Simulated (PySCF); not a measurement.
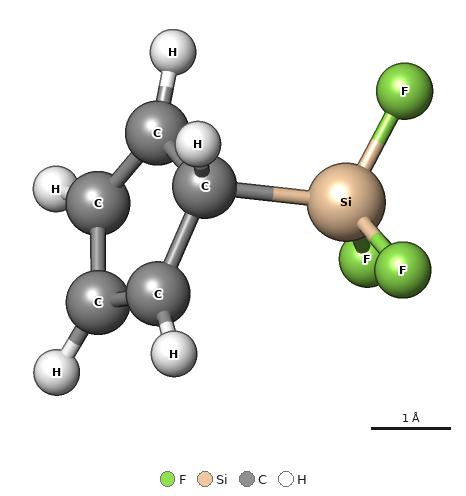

Figure 1. The input geometry (ball-and-stick view, seen at a tilt). Bond lengths as drawn: C–C 1.36 to 1.50 Å, C–H 1.09 to 1.10 Å, C–Si 1.86 Å and F–Si 1.60 to 1.61 Å.

# NMR shielding calculation, with input and output: C₅H₅F₃Si

C₅H₅F₃Si, computed with GIAO PBE0/pcSseg-1 NMR shielding, non-relativistic, gas phase (PySCF 2.14.0).

The geometry comes from this level: B3LYP-D3(BJ)/def2-SVP. Figures and captions count atoms from 1; the log counts them from 0 in places.

What the program printed
```
coarse grid: 13416 points
cycle   1  E = -781.8373769053  dE =  1.248e+00  |g| = 8.887e-01  |ddm| = 3.605e+00
cycle   2  E = -781.7153924346  dE =  1.220e-01  |g| = 1.289e+00  |ddm| = 1.439e+00
cycle   3  E = -781.9706583656  dE = -2.553e-01  |g| = 8.926e-02  |ddm| = 8.591e-01
cycle   4  E = -781.9719869930  dE = -1.329e-03  |g| = 5.162e-02  |ddm| = 1.148e-01
cycle   5  E = -781.9726256497  dE = -6.387e-04  |g| = 1.342e-02  |ddm| = 5.049e-02
cycle   6  E = -781.9726670096  dE = -4.136e-05  |g| = 3.433e-03  |ddm| = 1.392e-02
cycle   7  E = -781.9726698811  dE = -2.872e-06  |g| = 1.971e-04  |ddm| = 3.506e-03
final grid: 129640 points
cycle   8  E = -782.0416782198  dE = -3.688e-05  |g| = 6.424e-03  |ddm| = 3.133e-02
cycle   9  E = -782.0416741702  dE =  4.050e-06  |g| = 7.593e-03  |ddm| = 1.302e-02
cycle  10  E = -782.0416891408  dE = -1.497e-05  |g| = 5.099e-04  |ddm| = 7.179e-03
cycle  11  E = -782.0416891709  dE = -3.004e-08  |g| = 2.918e-04  |ddm| = 6.341e-04
cycle  12  E = -782.0416891895  dE = -1.862e-08  |g| = 6.087e-05  |ddm| = 2.620e-04
cycle  13  E = -782.0416891902  dE = -6.730e-10  |g| = 3.209e-05  |ddm| = 6.479e-05
cycle  14  E = -782.0416891904  dE = -1.905e-10  |g| = 3.333e-06  |ddm| = 2.466e-05
```

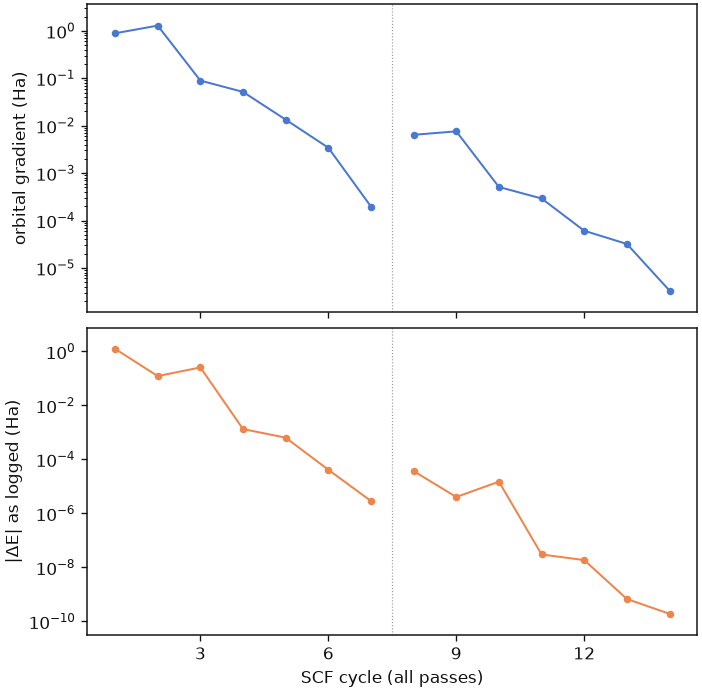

Figure 2. Convergence of the self-consistent field: orbital gradient and size of the energy change against the SCF cycle. The dotted line marks the change from a coarse to the final integration grid. The first 7 cycles use a coarse grid, the final grid takes over at cycle 8, and the field converges after 14 cycles in all.

```
converged SCF energy = -782.0416891904

GIAO shielding tensors (ppm)
atom      isotropic    diamagn.    paramagn.     s11        s22        s33       span
  0 F      307.272     469.070    -161.798    242.795    283.707    395.314    152.518
  1 Si     409.551     876.569    -467.018    381.161    395.115    452.379     71.218
  2 F      342.217     469.885    -127.668    298.941    306.922    420.787    121.846
  3 F      307.150     469.169    -162.019    242.010    283.801    395.639    153.630
  4 C      136.388     257.811    -121.422    116.832    141.418    150.914     34.082
  5 C       48.843     255.803    -206.960    -55.718     46.387    155.858    211.576
  6 C       38.631     253.364    -214.734    -65.478     33.967    147.404    212.883
  7 C       38.691     253.359    -214.668    -65.448     34.156    147.365    212.813
  8 C       48.817     255.685    -206.868    -56.083     46.649    155.887    211.970
  9 H       27.592      30.273      -2.681     23.811     25.019     33.948     10.137
 10 H       24.570      31.694      -7.124     22.383     24.457     26.871      4.488
 11 H       24.047      30.397      -6.349     22.372     22.851     26.918      4.545
 12 H       24.051      30.386      -6.335     22.382     22.855     26.916      4.534
 13 H       24.569      31.637      -7.068     22.429     24.453     26.826      4.397
```

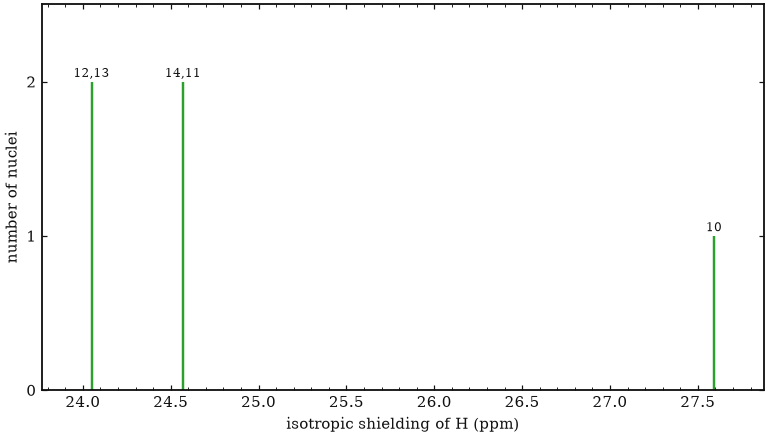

Figure 3. Isotropic shieldings of the hydrogen nuclei in this fixed geometry, labelled by atom number; shielding grows to the right, so chemical shift grows to the left. The least shielded is H12 (24.0 ppm), the most shielded H10 (27.6 ppm).

This output came from the following input.

The input
```
{"job": {"kind": "nmr", "xc": "PBE0", "basis": "pcSseg-1", "pop": false}, "charge": 0, "multiplicity": 1}
F      2.383225     1.471081     1.151410
Si     1.707801     0.664562    -0.064782
F      1.150874     1.743370    -1.110649
F      2.891003    -0.143541    -0.794072
C      0.379053    -0.485124     0.543852
C     -0.204161    -1.144894    -0.669981
C     -1.454283    -0.650093    -0.869479
C     -1.782664     0.285213     0.198648
C     -0.736628     0.372255     1.062186
H      0.845859    -1.162170     1.280873
H      0.331202    -1.861570    -1.292482
H     -2.117021    -0.904978    -1.697613
H     -2.725312     0.828116     0.280448
H     -0.669628     0.987300     1.959475
```

The first line tells a small driver script what to run in PySCF; the rest is the geometry in Å.

Launched with:
```bash
OMP_NUM_THREADS=1 python <driver script> task.json out
```

Summary

```tsv
quantity	value
outcome	converged
total energy	−782.041689 hartree
HOMO	−7.06 eV
LUMO	−1.10 eV
dipole moment	2.35 D
isotropic shielding, F	307.1 to 342.2 ppm
isotropic shielding, Si	409.6 ppm
isotropic shielding, C	38.6 to 136.4 ppm
isotropic shielding, H	24.0 to 27.6 ppm
hardware	1 CPU thread, shared host
wall time	20 s
peak memory	0.86 GiB
```

Hardware: one thread of Arm Neoverse V2. The machine was shared with other jobs.
